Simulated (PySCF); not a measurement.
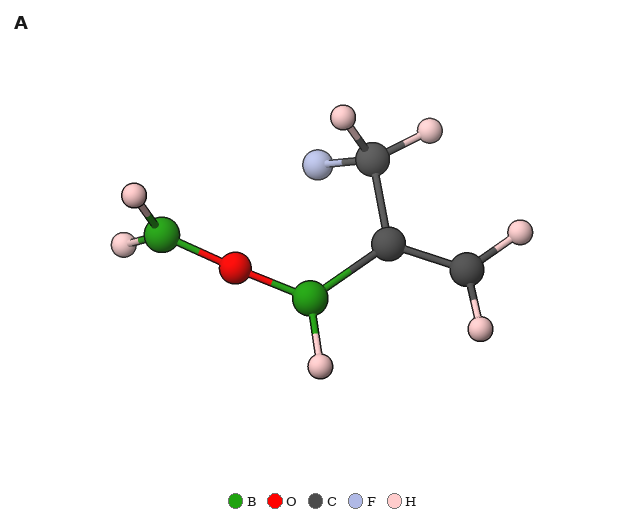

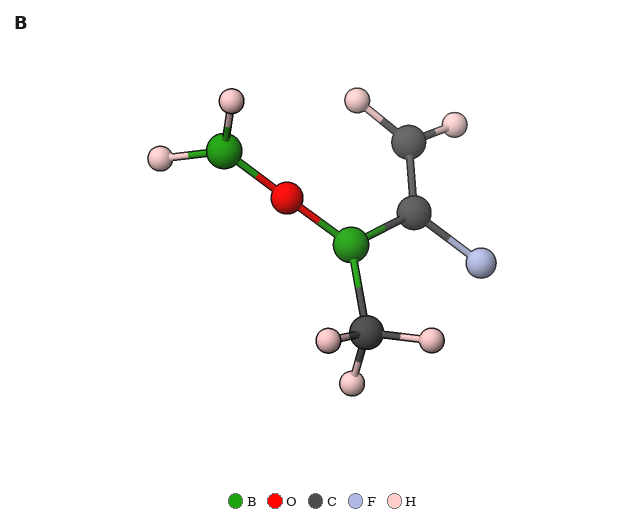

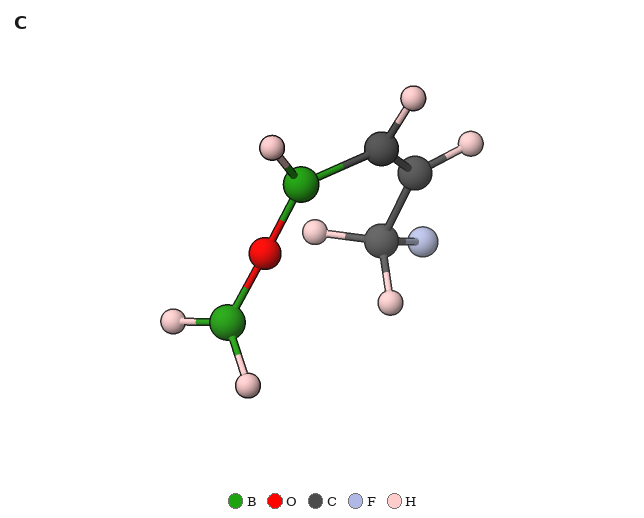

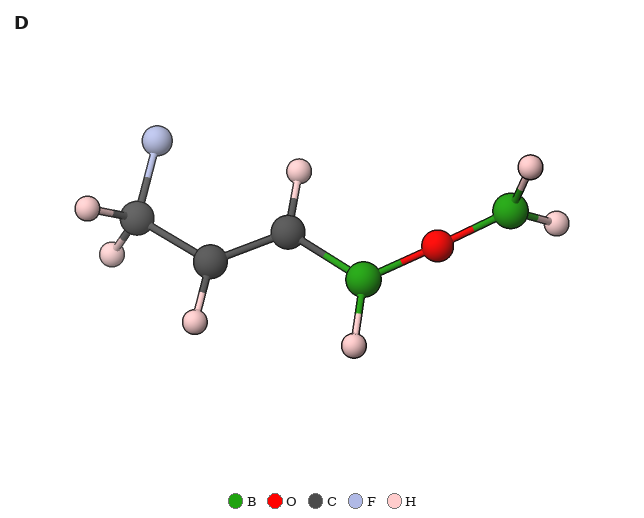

4 stationary structures of one formula. Geometries: GFN2-xTB. Electronic energies: PBE0/pcSseg-1 (PySCF 2.14.0), without zero-point energy. No frequency run is at hand to confirm each as a minimum. Each is one conformer, not always the lowest.

Question: Which is lowest in energy, and by how much?

Answer: B is lowest; D lies 48.2 kJ/mol above it, A lies 58.4 kJ/mol above it, C lies 69.7 kJ/mol above it. A is `BOBC(=C)CF`, B is `BOB(C)C(=C)F`, C is `BOB/C=C\CF`, D is `BOB/C=C/CF`.

The geometry is semi-empirical. Around B such bond lengths and angles can be off by a tenth of an ångström or more and by several degrees, and values that hang on the shape move with them.

Run times: 4 timed runs behind this (PBE0/pcSseg-1 NMR shielding; inputs of 14 atoms) needed 26 to 36 s of wall time each, on one thread of Arm Neoverse N1. The hosts were shared, so the times are rough.
